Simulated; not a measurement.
# blue phosphorene on NbC(111): work function and capacitance, part 2 of 5

Wanted: Δφ, ε and EOT of blue phosphorene on NbC(111).

Plane-wave DFT, PBE-D3(BJ), built-in PAW.

So far, work function, upper face (eV): step 2 (the bare metal) 4.32.

### 3. Film on the metal, relaxed, 9 atoms, units 1

System of this step: 1 unit of blue phosphorene on NbC(111). The cell holds 9 atoms: 4 Nb, 3 C and 2 P. Its edges and angles: a = 3.280 Å, b = 3.280 Å, c = 29.856 Å, α = 90.0°, β = 90.0°, γ = 120.0°. Regions: metal, 7 atoms (4 Nb and 3 C); film, 2 atoms (2 P). Vacuum lies along c.

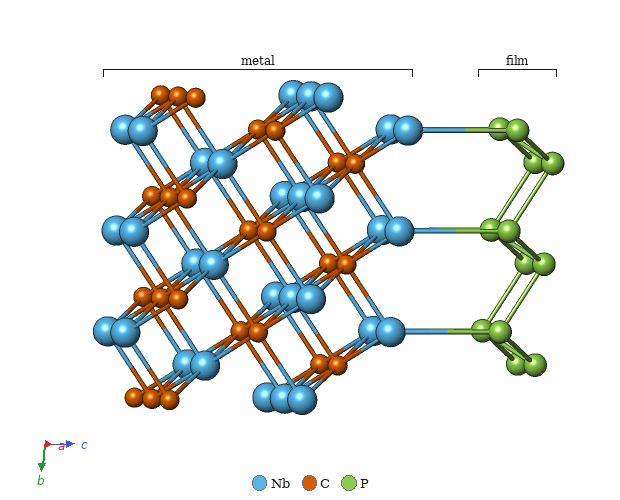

The cell of this step (niobium blue, carbon orange, phosphorus green). 2×3×1 cells are drawn. Some periodic images of atoms are drawn too.

The structure is relaxed first, because levels and dipoles at a surface follow the positions of the outer atoms.

input.yaml

```yaml
crystal:
  lattice:
    - [3.28, 0.0, 0.0]
    - [-1.64, 2.8405633244, 0.0]
    - [0.0, 0.0, 29.8562825144]
  atoms:
    - { symbol: Nb, position: [0.66666667, 0.33333333, 0.3014440929] }
    - { symbol: C, position: [0.0, 0.0, 0.3434022219] }
    - { symbol: Nb, position: [0.33333333, 0.66666667, 0.3853603508] }
    - { symbol: C, position: [0.66666667, 0.33333333, 0.4273184798] }
    - { symbol: Nb, position: [0.0, 0.0, 0.4692766088] }
    - { symbol: C, position: [0.33333333, 0.66666667, 0.5112347378] }
    - { symbol: Nb, position: [0.66666667, 0.33333333, 0.5531928667] }
    - { symbol: P, position: [0.66666667, 0.33333333, 0.6570236099] }
    - { symbol: P, position: [0.33333333, 0.66666667, 0.6985559071] }
kpoints:
  mp_grid: { grid: [12, 12, 1] }
hamiltonian:
  xc: pbe
  dispersion: d3bj
scf:
  occupations: { method: fermi_dirac, width: 0.1 }
  convergence: { dr2_threshold: 1.0e-09 }
efield:
  axis: 3
  dipole_correction: true
  ramp_position: 0.97
  ramp_width: 0.06
relax:
  f_tol: 0.01
  max_steps: 90
  constraints: [{ sites: [0, 1, 2] }]
output:
  write_potential: true
  write_density: true
  volumetric_format: npy
```

Started as:

```sh
dft run input.yaml --threads 4 --pin off --max-ram 6144MiB --backend cpu --events-out ev --progress --plain --runs-dir out
```

Numbers of over 12 decimals in the logs are rounded to 6 here.

The log of the run:

```text
[...]
Crystal: 9 atoms, lattice volume = 278.172 Å³
Basis set: ecut = 420 eV, 5547 PW (Γ), exchange–correlation on 48×48×400 points (8 copies of the dense FFT grid, shifted against one another)
Bands: 46, of which v1, the nominal top of the filled ones, is band 37 counted from 1 (36 counted from 0)
Symmetry: 6 space group operations
[...]
k-points: 19 of 144 (time reversal used)
[...]
SCF iter   1: F=—  HF=-20478.333338 eV  |F-HF|=—  |Δ(HF+E_count)|=         —  Δρ=5.16e-3  dr2=6.57e-1  ethr=1.77e-3  p=-0.002 e·Å  D=-1.12e-3 V/Å  ΔV_dip=0.03 eV  dr2_dipole=2.32e-3  V_vac-E_F(+/−)=4.72/4.68 eV  ⟨swp⟩=8.0  Hψ=4199  notcnv=0
[...]
SCF iter  14: F=-20478.284989 eV  HF=-20478.284989 eV  |F-HF|=8.91e-10  |Δ(HF+E_count)|=   4.53e-9  Δρ=2.22e-7  dr2=1.45e-10  ethr=1.35e-12  p=0.002 e·Å  D=1.29e-3 V/Å  ΔV_dip=-0.04 eV  dr2_dipole=4.48e-12  V_vac-E_F(+/−)=4.39/4.43 eV  ⟨swp⟩=9.4  Hψ=5468  notcnv=0
SCF 1 converged in 14 iterations: F = -20478.284989 eV  dr2 = 1.45e-10
[...]
relax step   1: F+E_penalty+E_count = -20478.28498887 eV  Δ(F+E_penalty+E_count) = +0.000e0 eV  max|allowed force component| = 1.492e0 eV/Å  Δτ_max = 0.0000 Å  (14 SCF iters, accepted)
[...]
SCF iter  12: F=-20478.759217 eV  HF=-20478.759217 eV  |F-HF|=3.20e-10  |Δ(HF+E_count)|=   2.24e-9  Δρ=2.19e-7  dr2=7.27e-10  ethr=1.35e-12  p=-0.003 e·Å  D=-2.00e-3 V/Å  ΔV_dip=0.06 eV  dr2_dipole=1.34e-10  V_vac-E_F(+/−)=4.48/4.42 eV  ⟨swp⟩=9.3  Hψ=5381  notcnv=0
SCF 2 converged in 12 iterations: F = -20478.759217 eV  dr2 = 7.27e-10
relax step   2: F+E_penalty+E_count = -20478.75921708 eV  Δ(F+E_penalty+E_count) = -4.742e-1 eV  max|allowed force component| = 8.813e-1 eV/Å  Δτ_max = 0.1948 Å  (12 SCF iters, accepted)
[...]
SCF iter  11: F=-20479.011327 eV  HF=-20479.011327 eV  |F-HF|=2.84e-10  |Δ(HF+E_count)|=   2.15e-9  Δρ=2.32e-7  dr2=6.62e-10  ethr=1.35e-12  p=-0.015 e·Å  D=-9.77e-3 V/Å  ΔV_dip=0.29 eV  dr2_dipole=1.09e-10  V_vac-E_F(+/−)=4.71/4.42 eV  ⟨swp⟩=9.1  Hψ=5435  notcnv=0
SCF 3 converged in 11 iterations: F = -20479.011327 eV  dr2 = 6.62e-10
relax step   3: F+E_penalty+E_count = -20479.01132697 eV  Δ(F+E_penalty+E_count) = -2.521e-1 eV  max|allowed force component| = 5.138e-1 eV/Å  Δτ_max = 0.1961 Å  (11 SCF iters, accepted)
[...]
relax step   4: F+E_penalty+E_count = -20479.12384780 eV  Δ(F+E_penalty+E_count) = -1.125e-1 eV  max|allowed force component| = 2.175e-1 eV/Å  Δτ_max = 0.1971 Å  (12 SCF iters, accepted)
[...]
relax step   5: F+E_penalty+E_count = -20479.14883817 eV  Δ(F+E_penalty+E_count) = -2.499e-2 eV  max|allowed force component| = 4.648e-2 eV/Å  Δτ_max = 0.1092 Å  (11 SCF iters, accepted)
[...]
relax step   6: F+E_penalty+E_count = -20479.14903570 eV  Δ(F+E_penalty+E_count) = -1.975e-4 eV  max|allowed force component| = 6.403e-2 eV/Å  Δτ_max = 0.0273 Å  (10 SCF iters, accepted)
SCF iter   1: F=—  HF=-20479.149658 eV  |F-HF|=—  |Δ(HF+E_count)|=         —  Δρ=4.12e-4  dr2=1.15e-3  ethr=8.06e-6  p=-0.018 e·Å  D=-1.14e-2 V/Å  ΔV_dip=0.34 eV  dr2_dipole=3.56e-4  V_vac-E_F(+/−)=4.78/4.44 eV  ⟨swp⟩=3.0  Hψ=1868  notcnv=0
[...]
SCF iter   9: F=-20479.149294 eV  HF=-20479.149294 eV  |F-HF|=2.87e-10  |Δ(HF+E_count)|=  1.35e-10  Δρ=1.41e-7  dr2=2.29e-10  ethr=1.35e-12  p=-0.017 e·Å  D=-1.12e-2 V/Å  ΔV_dip=0.34 eV  dr2_dipole=4.69e-11  V_vac-E_F(+/−)=4.78/4.44 eV  ⟨swp⟩=6.1  Hψ=5272  notcnv=0
SCF 7 converged in 9 iterations: F = -20479.149294 eV  dr2 = 2.29e-10
relax step   7: F+E_penalty+E_count = -20479.14929404 eV  Δ(F+E_penalty+E_count) = -2.583e-4 eV  max|allowed force component| = 1.564e-3 eV/Å  Δτ_max = 0.0101 Å  (9 SCF iters, accepted)
NSCF: frozen V_eff on 19 k-points
[...]
SCF converged after 9 iterations
Free energy (F): -20479.149294 eV
[...]
Internal energy: -20479.031816 eV  (E = F + TS)
E sigma→0 (E₀):  -20479.090555 eV
Entropy (-TS):   -0.117478 eV (-13.053 meV/atom)
Fermi energy:    4.213447 eV
Dipole field:    D = -0.011215 V/Å  (p = -0.017241 e·Å, saw-weighted, corrected)
Work function:   Φ+ = 4.7758 eV   Φ− = 4.4409 eV
[...]
--- Forces (eV/Å), atoms counted from 1 ---
  atom   1  Nb     0.00000000    -0.00000000     1.98580719
  atom   2  C      0.00000000     0.00000000    -1.42545460
  atom   3  Nb     0.00000000     0.00000000    -0.56037289
  atom   4  C      0.00000000    -0.00000000    -0.00111505
  atom   5  Nb     0.00000000    -0.00000000    -0.00067708
  atom   6  C      0.00000000    -0.00000000     0.00103643
  atom   7  Nb    -0.00000000     0.00000000     0.00052919
  atom   8  P      0.00000000     0.00000000     0.00156386
  atom   9  P      0.00000000    -0.00000000    -0.00130714
  max |Σ_I F_I| component: 9.91e-6 eV/Å
--- Band table (eV; the first three rows and the last of 19) ---
  k-point 0: bands = [... 33 lower, 3.2058, 3.2058, 3.5992, 3.8636, 4.2466, 4.2466, 4.9385, 4.9385, ... 5 higher]
  k-point 1: bands = [... 33 lower, 3.0402, 3.3933, 3.5343, 3.9692, 4.1639, 4.2829, 4.6607, 5.0535, ... 5 higher]
  k-point 2: bands = [... 33 lower, 2.5172, 3.4526, 3.7397, 3.8547, 4.0517, 4.5101, 4.6754, 5.1952, ... 5 higher]
  k-point 18: bands = [... 33 lower, 2.8899, 3.5468, 3.8386, 3.8659, 4.7665, 4.9721, 5.4671, 5.6978, ... 5 higher]
--- Relaxed structure (7 steps of the walk, 7 accepted, 0 SCFs on fresh bases) ---
  F+E_penalty+E_count = -20479.14929404 eV   max|allowed force component| = 1.564e-3 eV/Å
  atoms:
    - { symbol: Nb, position: [0.666667, 0.333333, 0.3014440929] }
    - { symbol: C, position: [-3.540834784316654e-17, 1.233581142493413e-17, 0.3434022219] }
    - { symbol: Nb, position: [0.333333, 0.666667, 0.3853603508] }
    - { symbol: C, position: [0.666667, 0.333333, 0.427875] }
    - { symbol: Nb, position: [-3.5408347843165914e-17, 1.2335811424935401e-17, 0.470677] }
    - { symbol: C, position: [0.333333, 0.666667, 0.513931] }
    - { symbol: Nb, position: [0.666667, 0.333333, 0.550169] }
    - { symbol: P, position: [0.666667, 0.333333, 0.634070] }
    - { symbol: P, position: [0.333333, 0.666667, 0.675676] }
```

Elapsed: 82 s, on 4 threads of Arm Neoverse N1, shared host; peak memory 0.75 GiB; 5.4 min of CPU time.

Relaxation path:

```tsv
step	energy less that of the first step (eV)	largest force component (eV/Å)
1	0.0000	1.4919
2	-0.4742	0.8813
3	-0.7263	0.5138
4	-0.8389	0.2175
5	-0.8638	0.0465
6	-0.8640	0.0640
7	-0.8643	0.0016
```

Forces are held to the 6 operations that the run works with; a distortion that breaks them can't arise in this run.

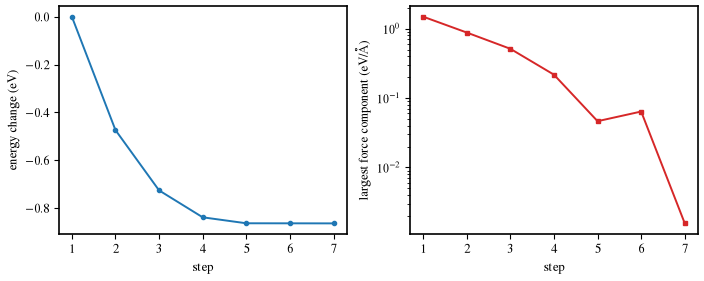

Energy and largest force along the relaxation.

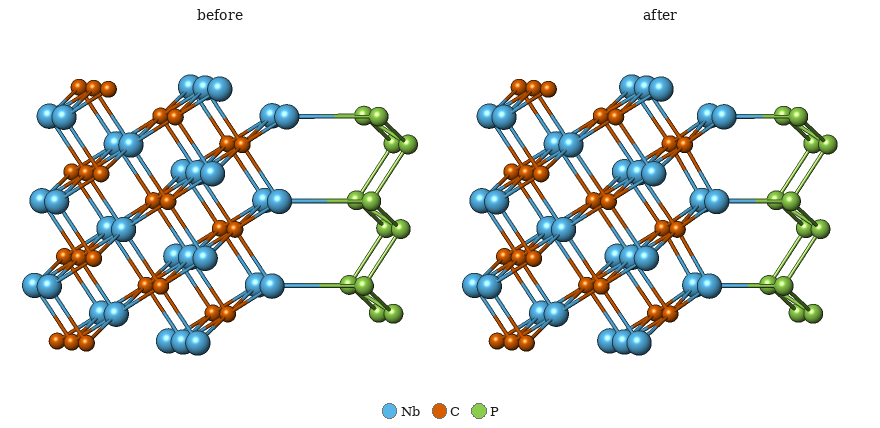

Before and after, at one scale.

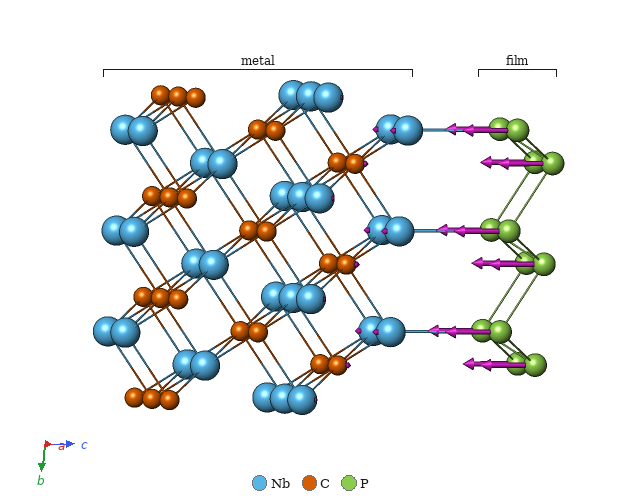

Displacements in the relaxation, exaggerated; the longest in the cell stands for 0.69 Å. 2×3×1 cells are drawn. Some periodic images of atoms are drawn too.

The atoms that moved most (Å):

```tsv
atom	dx	dy	dz	length
P8	0.000	0.000	-0.685	0.685
P9	0.000	0.000	-0.683	0.683
Nb7	0.000	0.000	-0.090	0.090
C6	0.000	0.000	0.081	0.081
Nb5	0.000	0.000	0.042	0.042
C4	0.000	0.000	0.017	0.017
```

The relaxed structure:

```cif
data_structure
_symmetry_space_group_name_H-M 'P 1'
_symmetry_Int_Tables_number 1
_cell_length_a 3.2800
_cell_length_b 3.2800
_cell_length_c 29.8563
_cell_angle_alpha 90.000
_cell_angle_beta 90.000
_cell_angle_gamma 120.000
_cell_volume 278.17
loop_
_atom_site_label
_atom_site_type_symbol
_atom_site_fract_x
_atom_site_fract_y
_atom_site_fract_z
_atom_site_occupancy
Nb1 Nb 0.66667 0.33333 0.30144 1
C2 C 0.00000 0.00000 0.34340 1
Nb3 Nb 0.33333 0.66667 0.38536 1
C4 C 0.66667 0.33333 0.42787 1
Nb5 Nb 0.00000 0.00000 0.47068 1
C6 C 0.33333 0.66667 0.51393 1
Nb7 Nb 0.66667 0.33333 0.55017 1
P8 P 0.66667 0.33333 0.63407 1
P9 P 0.33333 0.66667 0.67568 1
```

Numbers from this step:

* energy at zero smearing: -20479.0906 eV
* work function, upper face: 4.776 eV
* work function, lower face: 4.441 eV
* dipole along the normal: -0.01724 e·Å
* step between the vacuum levels: 0.3349 eV

Running mean over 2.505 and then 4.44 Å of the planar mean; the ramp of the sawtooth is left out. Table of electron's electrostatic potential energy less the Fermi level by z:

```tsv
z (Å)	electron's electrostatic potential energy less the Fermi level (eV)
5.0	4.15
7.5	-2.01
10.0	-10.2
12.5	-11.7
15.0	-11.4
17.5	-8.82
20.0	-4.95
22.5	2.15
25.0	4.76
```

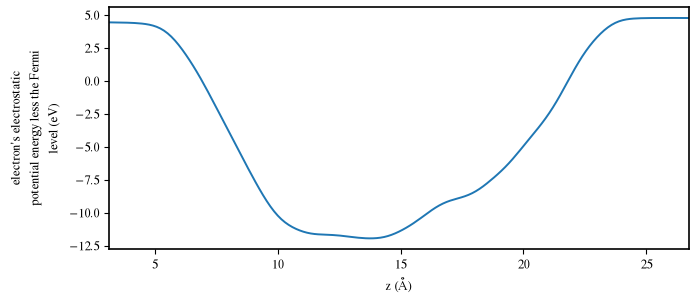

Electron's electrostatic potential energy less the Fermi level against z.

The relaxation took 7 steps and lowered the energy by 0.86 eV; the largest force on the free atoms ends at 0.0016 eV/Å.

The work function is now 4.78 eV, +0.46 eV from the bare metal.

### 4. Single point, 9 atoms, units 1, field 0.1 V/Å

A sawtooth potential applies the field, turning back in the middle of the vacuum. With the dipole correction the typed value is the field outside the slab. The induced dipole is small, so the SCF threshold is tight.

input.yaml

```yaml
crystal:
  lattice:
    - [3.28, 0.0, 0.0]
    - [-1.64, 2.8405633244, 0.0]
    - [0.0, 0.0, 29.8562825144]
  atoms:
    - { symbol: Nb, position: [0.6666666667, 0.3333333333, 0.3014440929] }
    - { symbol: C, position: [0.0, 0.0, 0.3434022219] }
    - { symbol: Nb, position: [0.3333333333, 0.6666666667, 0.3853603508] }
    - { symbol: C, position: [0.6666666667, 0.3333333333, 0.4278748107] }
    - { symbol: Nb, position: [0.0, 0.0, 0.4706770978] }
    - { symbol: C, position: [0.3333333333, 0.6666666667, 0.5139311256] }
    - { symbol: Nb, position: [0.6666666667, 0.3333333333, 0.5501689968] }
    - { symbol: P, position: [0.6666666667, 0.3333333333, 0.6340700566] }
    - { symbol: P, position: [0.3333333333, 0.6666666667, 0.6756758421] }
kpoints:
  mp_grid: { grid: [12, 12, 1] }
hamiltonian:
  xc: pbe
  dispersion: d3bj
scf:
  occupations: { method: fermi_dirac, width: 0.1 }
  convergence: { dr2_threshold: 1.0e-10 }
efield:
  axis: 3
  dipole_correction: true
  ramp_position: 0.97
  ramp_width: 0.06
  amplitude: 0.1
output:
  write_potential: true
  write_density: true
  volumetric_format: npy
```

The log of the run:

```text
[...]
Crystal: 9 atoms, lattice volume = 278.172 Å³
Basis set: ecut = 420 eV, 5547 PW (Γ)
Bands: 46, of which v1, the nominal top of the filled ones, is band 37 counted from 1 (36 counted from 0)
Symmetry: 6 space group operations
[...]
k-points: 19 of 144 (time reversal used)
[...]
SCF iter   1: F=—  HF=-20492.441823 eV  |F-HF|=—  |Δ(HF+E_count)|=         —  Δρ=1.06e-1  dr2=9.22e1  ethr=3.10e-3  p=0.072 e·Å  D=4.72e-2 V/Å  ΔV_dip=-1.41 eV  dr2_dipole=5.30e0  V_vac-E_F(+/−)=6.64/5.30 eV  ⟨swp⟩=9.7  Hψ=4746  notcnv=0
[...]
SCF iter  16: F=-20479.151272 eV  HF=-20479.151272 eV  |F-HF|=9.09e-11  |Δ(HF+E_count)|=  1.71e-10  Δρ=4.51e-8  dr2=1.38e-11  ethr=1.00e-12  p=0.057 e·Å  D=3.73e-2 V/Å  ΔV_dip=-1.11 eV  dr2_dipole=4.03e-12  V_vac-E_F(+/−)=5.48/3.85 eV  ⟨swp⟩=10.2  Hψ=2740  notcnv=0
SCF 1 converged in 16 iterations: F = -20479.151272 eV  dr2 = 1.38e-11
[...]
SCF converged after 16 iterations
Free energy (F): -20479.151272 eV
[...]
Internal energy: -20479.033530 eV  (E = F + TS)
E sigma→0 (E₀):  -20479.092401 eV
Entropy (-TS):   -0.117742 eV (-13.082 meV/atom)
Fermi energy:    4.165956 eV
Dipole field:    D = 0.037273 V/Å  (p = 0.057300 e·Å, saw-weighted, corrected)
Work function:   not extracted (applied field tilts the vacuum); planar V_es + V_field profile in the machine report
[...]
--- Band table (eV; the first three rows and the last of 19) ---
  k-point 0: bands = [... 33 lower, 3.1592, 3.1592, 3.5478, 3.8005, 4.2003, 4.2003, 4.8919, 4.8919, ... 5 higher]
  k-point 1: bands = [... 33 lower, 2.9935, 3.3468, 3.4811, 3.9130, 4.1159, 4.2365, 4.6120, 5.0070, ... 5 higher]
  k-point 2: bands = [... 33 lower, 2.4708, 3.4012, 3.6926, 3.8083, 4.0041, 4.4638, 4.6194, 5.1489, ... 5 higher]
  k-point 18: bands = [... 33 lower, 2.8479, 3.4995, 3.7969, 3.8184, 4.7275, 4.9262, 5.4200, 5.6503, ... 5 higher]
```

Run time: 21 s. Hardware: 4 threads; peak memory 0.75 GiB; 82 s of CPU time.

Numbers from this step:

| Property | Result |
| --- | --- |
| energy at zero smearing | -20479.0924 eV |
| dipole along the normal | 0.05730 e·Å |

The dipole is 0.0573 e·Å.

### 5. Single point, 9 atoms, units 1, field -0.1 V/Å

Changes to input.yaml since step 4:

```diff
@@ -28,3 +28,3 @@
   ramp_width: 0.06
-  amplitude: 0.1
+  amplitude: -0.1
 output:
```

The log of the run:

```text
[...]
Crystal: 9 atoms, lattice volume = 278.172 Å³
Basis set: ecut = 420 eV, 5547 PW (Γ)
Bands: 46, of which v1, the nominal top of the filled ones, is band 37 counted from 1 (36 counted from 0)
Symmetry: 6 space group operations
[...]
k-points: 19 of 144 (time reversal used)
[...]
SCF iter   1: F=—  HF=-20492.480696 eV  |F-HF|=—  |Δ(HF+E_count)|=         —  Δρ=1.06e-1  dr2=9.31e1  ethr=3.10e-3  p=-0.072 e·Å  D=-4.72e-2 V/Å  ΔV_dip=1.41 eV  dr2_dipole=5.46e0  V_vac-E_F(+/−)=5.25/6.51 eV  ⟨swp⟩=9.6  Hψ=4725  notcnv=0
[...]
SCF iter  16: F=-20479.154720 eV  HF=-20479.154720 eV  |F-HF|=5.46e-11  |Δ(HF+E_count)|=  9.09e-11  Δρ=4.57e-8  dr2=1.13e-11  ethr=1.00e-12  p=-0.092 e·Å  D=-5.97e-2 V/Å  ΔV_dip=1.78 eV  dr2_dipole=2.75e-14  V_vac-E_F(+/−)=4.08/4.97 eV  ⟨swp⟩=2.8  Hψ=1654  notcnv=0
SCF 1 converged in 16 iterations: F = -20479.154720 eV  dr2 = 1.13e-11
[...]
SCF converged after 16 iterations
Free energy (F): -20479.154720 eV
[...]
Internal energy: -20479.037469 eV  (E = F + TS)
E sigma→0 (E₀):  -20479.096094 eV
Entropy (-TS):   -0.117250 eV (-13.028 meV/atom)
Fermi energy:    4.259955 eV
Dipole field:    D = -0.059661 V/Å  (p = -0.091715 e·Å, saw-weighted, corrected)
Work function:   not extracted (applied field tilts the vacuum); planar V_es + V_field profile in the machine report
[...]
--- Band table (eV; the first three rows and the last of 19) ---
  k-point 0: bands = [... 33 lower, 3.2513, 3.2513, 3.6490, 3.9261, 4.2919, 4.2919, 4.9841, 4.9841, ... 5 higher]
  k-point 1: bands = [... 33 lower, 3.0858, 3.4387, 3.5861, 4.0244, 4.2110, 4.3282, 4.7085, 5.0989, ... 5 higher]
  k-point 2: bands = [... 33 lower, 2.5626, 3.5027, 3.7858, 3.9000, 4.0982, 4.5555, 4.7305, 5.2405, ... 5 higher]
  k-point 18: bands = [... 33 lower, 2.9308, 3.5931, 3.8794, 3.9124, 4.8044, 5.0170, 5.5132, 5.7443, ... 5 higher]
```

Wall time 21 s (4 threads); peak memory 0.76 GiB.

Numbers from this step:

```
energy at zero smearing : -20479.0961 eV
dipole along the normal : -0.09171 e·Å
```

The dipole is -0.0917 e·Å.

### 6. Response with the atoms held, 9 atoms, units 1

This step: plane-wave DFT, PBE-D3(BJ), built-in PAW; a film on a metal in a field, atoms held.

The two fields give this film's response with the atoms held: the electronic part.

This step gave:

| Property | Result |
| --- | --- |
| equivalent conductor thickness p/(ε₀AE) | 14.47 Å |
| distance between the outer atoms | 11.17 Å |
| vacuum-equivalent thickness | -1.119 Å |
| film thickness | 3.747 Å |

Local field over the applied field, running mean. From the potentials at -0.1 and 0.1 V/Å; running mean over 2.505 and then 4.44 Å. The local field over applied field by z:

```tsv
z (Å)	local field over applied field
6	0.690
8	0.252
10	0.00710
12	0.00351
14	0.00572
16	0.0125
18	0.0318
20	0.227
22	0.634
24	0.943
```

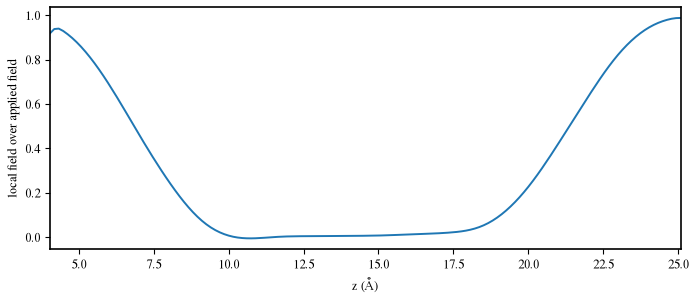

Local field over applied field against z.

The induced electron density oscillates, so the rows of the table below give means over windows of 2 Å about each position, cut where the curve ends. Its maxima inside the range that stand out by 2 % of the span (Å: e/Å³ per V/Å): 7.5: 0.00374, 9.1: -2.9e-4, 12.8: 9.7e-5, 14.0: 2.2e-4, 16.4: 3.8e-4, 17.6: -6.6e-5, 19.1: 0.00102, 20.3: -5.6e-4. Its minima: 8.7: -0.00141, 9.3: -4.4e-4, 13.6: -7.3e-5, 14.6: -1.9e-4, 17.0: -3.8e-4, 18.4: -3.8e-4, 19.9: -0.00114, 21.3: -0.00354.

Electrons, planar mean, per unit field. The induced electron density by z; means over each step:

```tsv
z (Å)	induced electron density (e/Å³ per V/Å)
6	0.00121
8	0.00158
10	-8.9e-5
12	-2.2e-7
14	-2.2e-5
16	2.1e-5
18	-7.4e-5
20	-6.9e-4
22	-0.00192
24	-6.9e-5
```

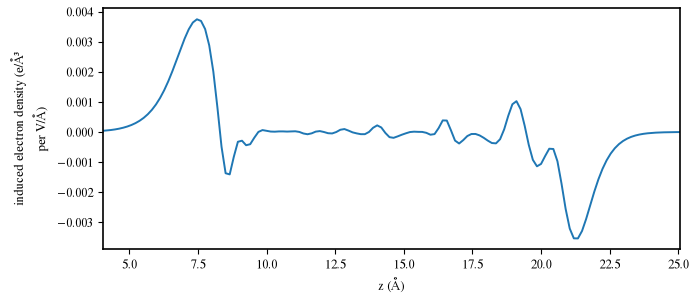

Induced electron density against z.

By hand: between -0.1 and 0.1 V/Å the dipole changes by 0.1490 e·Å, a slope of 0.7451 e·Å²/V. A perfect conductor of thickness t has p = ε₀AEt, so t = 180.95 × 0.7451 / 9.317 = 14.47 Å (e/ε₀ = 180.95 V·Å, A in Å²).

From the metal's top layer to the film's top atom it is 3.7 Å, gap included. Seen from far outside, the potential is that of a bare conductor whose surface lies 1.12 Å over the top atom: the vacuum-equivalent thickness, -1.12 Å.

(Part 2 of 5 ends here.)

[Logs are printed without paths, hosts, clocks, repeated set-up lines and the standing remarks that a program may print on its own settings, such as how far it seeks lower states.]

[Hosts, paths, dates, database ids (printed as entryN), source tags and the programs' standing remarks are cut or masked in the printed files.]

[Maps of the electrostatic potential energy from the program leave out the sawtooth potential of an applied field or a dipole correction, so their vacuum need not be flat; planar profiles and work functions include it.]
